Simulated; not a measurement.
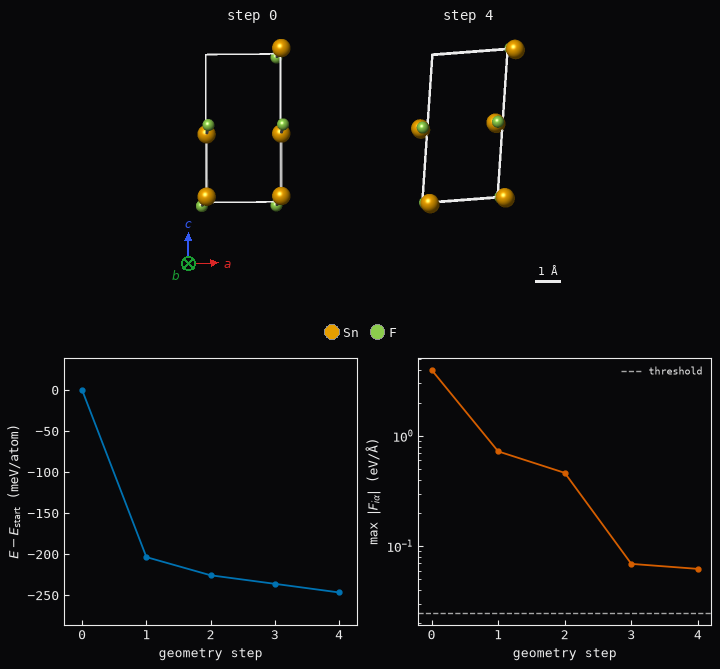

First and last geometry of a relaxation of a crystal of SnF (a generated structure, set up in P1) (coarse preliminary run), with the history of the run. A ball-and-stick model of the cell of the calculation, seen along the b axis.

The calculation used an electronic-structure code, DFT PBE, scalar-relativistic, plane waves, PAW.

Input file:
```yaml
crystal:
  lattice:
    - [-3.085910215, -0.0141286377, 0.0292782233]
    - [0.0418497862, -0.0467122643, -4.4715052369]
    - [-0.0282572754, -6.1193167337, -0.0653600524]
  atoms:
    - { symbol: Sn, position: [1.0095245085, 1.0007059365, 0.4613276767] }
    - { symbol: Sn, position: [1.0108660573, 0.9837513993, 1.0394359126] }
    - { symbol: F, position: [0.9455301444, 0.5472579418, 0.975792652] }
    - { symbol: F, position: [1.0340792898, 0.4682847224, 0.5234437587] }
basis:
  ecutwfc: 420
kpoints:
  mp_grid: { grid: [8, 6, 4] }
hamiltonian:
  xc: pbe
scf:
  occupations: { method: gaussian, width: 0.2 }
  lower_state_search: "off"
output:
  forces: true
  stress: true
  eigenvalues: true
relax:
  adjacent_minimum: "off"
  f_tol: 0.025
  max_steps: 60
  cell: { stress_tol: 0.25 }
```

Run as
```bash
dft run input.yaml --threads 1 --pin off --max-ram 2560MiB --backend cpu --events-out ev --progress --plain --runs-dir out
```

What do the curves and the structures tell?

Answer. The run was cut off at its time limit before the relaxation converged, so the last structure is only a point on the way. The largest move relative to the cell is that of F3, 0.42 Å along [3 −2 1]. Largest moves by element: F 0.42 Å, Sn 0.38 Å. The drawn cell changes at constant volume: a 3.086 → 3.122 Å (+1.2 %), b 4.472 → 4.443 Å (−0.7 %), c 6.120 → 6.148 Å (+0.5 %), α 88.8° → 90.0°, β 89.5° → 81.7°, γ 91.1° → 90.3°. Among the contacts that change: Sn1–Sn2 2.585 → 3.108 Å, Sn2–F3 2.554 → 2.212 Å, Sn2–F3 (another image) 2.005 → 2.250 Å, Sn1–F4 2.406 → 2.210 Å. Among the angles between lasting bonds that change: Sn1–F4–Sn1 160.2° → 173.9°, F4–Sn1–F4 160.2° → 173.9°. The space group stays P1 (No. 1). Over 4 geometry steps the energy falls by 246 meV per atom. Largest force component: 4 eV/Å at the start, 0.062 eV/Å at the end. Pressure: 5.82 GPa at the start and 0.16 GPa at the end.

Timing: the PBE cell relaxation behind this (4 atoms in its input) was stopped at its time limit after 1.9 min of wall time on one thread of Arm Neoverse V2, with a peak memory of 0.44 GiB. The host was shared with other jobs. The program was a development build.
